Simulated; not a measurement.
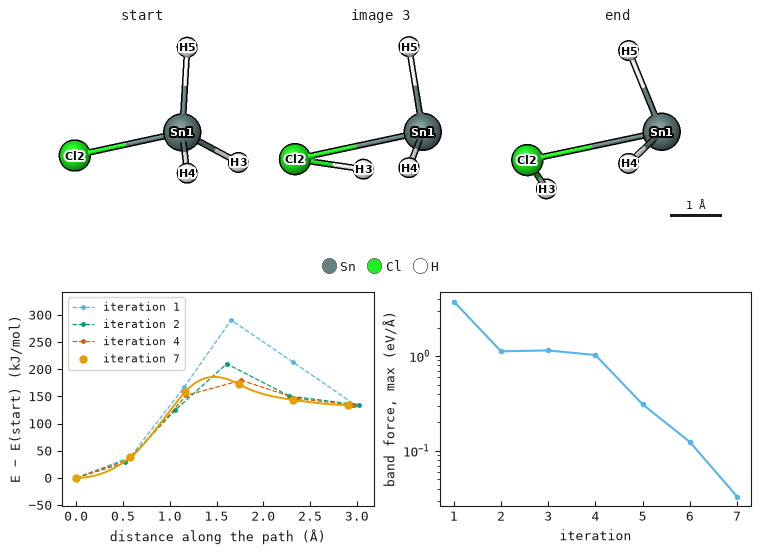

A search for the minimum-energy path of SnH3Cl by the nudged elastic band. Images are numbered from 0 (start) to 5 (end). The plot follows the band through its iterations. The picture is a ball-and-stick view, seen at a tilt.

Computed with RKS PBE0/def2-SVP.

Input file:
```yaml
crystal:
  periodic: [false, false, false]
  atoms:
    - { symbol: Sn, position_ang: [0.325819, 0.0, 0.073963] }
    - { symbol: Cl, position_ang: [0.728017, 0.0, 2.399761] }
    - { symbol: H, position_ang: [1.862304, 0.0, -0.66975] }
    - { symbol: H, position_ang: [-0.56177, 1.41895, -0.267788] }
    - { symbol: H, position_ang: [-0.56177, -1.41895, -0.267788] }
basis:
  gaussian: { orbitals: def2-SVP }
hamiltonian:
  xc: pbe0
neb:
  order_check: false
  images: 4
  f_tol: 0.05
  max_iterations: 60
  climbing: false
  final_atoms:
    - { symbol: Sn, position_ang: [-0.187302, -7.6e-07, -0.92052787] }
    - { symbol: Cl, position_ang: [1.52161069, -3.08e-06, 1.46977376] }
    - { symbol: H, position_ang: [2.65666015, 1.75e-06, 0.85845172] }
    - { symbol: H, position_ang: [-1.09918456, 1.26924255, -0.06965305] }
    - { symbol: H, position_ang: [-1.09918427, -1.26924045, -0.06964657] }
  initial_path:
    images:
      - { positions_ang: [[0.325819, 0.0, 0.073963], [0.728017, 0.0, 2.399761], [1.862304, 0.0, -0.66975], [-0.56177, 1.41895, -0.267788], [-0.56177, -1.41895, -0.267788]] }
      - { positions_ang: [[0.1958101, 0.0, 0.04392873], [1.04054207, 0.0, 2.29134268], [1.88387864, 0.0, -0.27905743], [-0.66381541, 1.41929, -0.39390799], [-0.66381541, -1.41929, -0.39390799]] }
      - { positions_ang: [[0.06580119, 0.0, 0.01389445], [1.35306714, 0.0, 2.18292436], [1.90545329, 0.0, 0.11163515], [-0.76586081, 1.41963, -0.52002798], [-0.76586081, -1.41963, -0.52002798]] }
      - { positions_ang: [[-0.03682301, -1.5e-07, -0.18500372], [1.51178588, -6.2e-07, 1.99692692], [2.06432452, 3.5e-07, 0.41727549], [-0.87334373, 1.38968851, -0.48040099], [-0.87334367, -1.38968809, -0.4803997]] }
      - { positions_ang: [[-0.1120625, -4.6e-07, -0.55276579], [1.51669829, -1.85e-06, 1.73335034], [2.36049233, 1.05e-06, 0.63786361], [-0.98626414, 1.32946553, -0.27502702], [-0.98626397, -1.32946427, -0.27502313]] }
      - { positions_ang: [[-0.187302, -7.6e-07, -0.92052787], [1.52161069, -3.08e-06, 1.46977376], [2.65666015, 1.75e-06, 0.85845172], [-1.09918456, 1.26924255, -0.06965305], [-1.09918427, -1.26924045, -0.06964657]] }
```

Launched with:
```bash
dft run input.yaml --threads 1 --pin off --max-ram 2048MiB --backend cpu --events-out ev --progress --plain --runs-dir out
```

Q: Did the band converge, and can the barrier be trusted?

A: The run is converged, with reservations. The band converged in 7 iterations. The largest component of the band force went from 3.8 to 0.033 eV/Å. No image climbed, so unless symmetry puts the highest image on the saddle point, the true maximum along this path can be higher. The first iteration put the highest image at 290.4 kJ/mol. The highest point, image 3, lies 172.2 kJ/mol above the start and 38.0 kJ/mol above the end; the end is at +134.2 kJ/mol relative to the start.

The run took 97 s on 1 thread of Arm Neoverse N1 (shared host), peak memory 0.12 GiB.
